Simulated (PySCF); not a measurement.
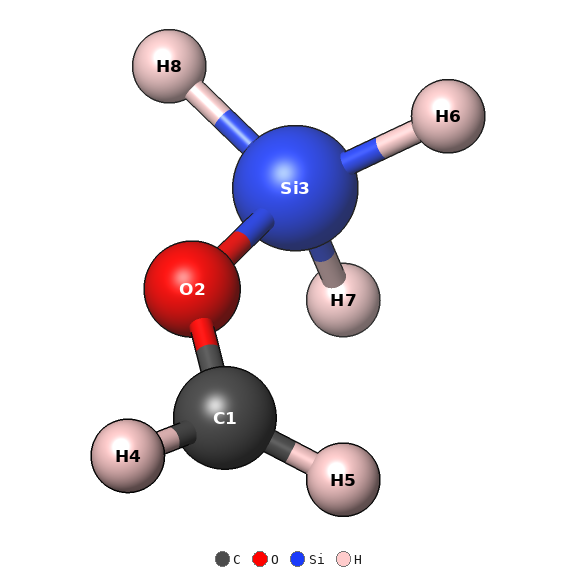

Charge 0, doublet. Computed geometry: GFN2-xTB optimisation. No frequency run is at hand to confirm it as a minimum. Method: UKS B3LYP, pcH-1 on C H O Si, non-relativistic (PySCF 2.14.0). Fermi-contact and spin-dipolar terms alone, no spin-orbit part.

Question: Which nucleus has the largest dipolar (anisotropic) hyperfine coupling?

Answer: 13C at C1: principal values −80.0, −77.9, 158.0 MHz.

List the isotropic and dipolar parts for the nuclei with the largest dipolar parts, one of each equivalent set.

| atom | isotope | a_iso (MHz) | dipolar part (MHz) |
| --- | --- | --- | --- |
| C1 | 13C | 84.2 | −80.0, −77.9, 158.0 |
| O2 | 17O | −12.7 | −55.1, 26.9, 28.3 |
| H5 | 1H | −64.7 | −38.1, 0.4, 37.7 |
| H4 | 1H | −65.7 | −38.0, 0.2, 37.8 |
| H8 | 1H | −3.5 | −2.7, −1.8, 4.5 |
| H6 | 1H | 10.7 | −2.3, −2.0, 4.3 |
| Si3 | 29Si | 3.0 | −2.2, 0.6, 1.6 |

The geometry is semi-empirical. Around Si such bond lengths and angles can be off by a tenth of an ångström or more and by several degrees, and values that hang on the shape move with them.

The PySCF run behind this (8 atoms in its input) took 15 s of wall time on one thread of Arm Neoverse N1, with a peak memory of 0.44 GiB. The host was shared, so the time is rough.
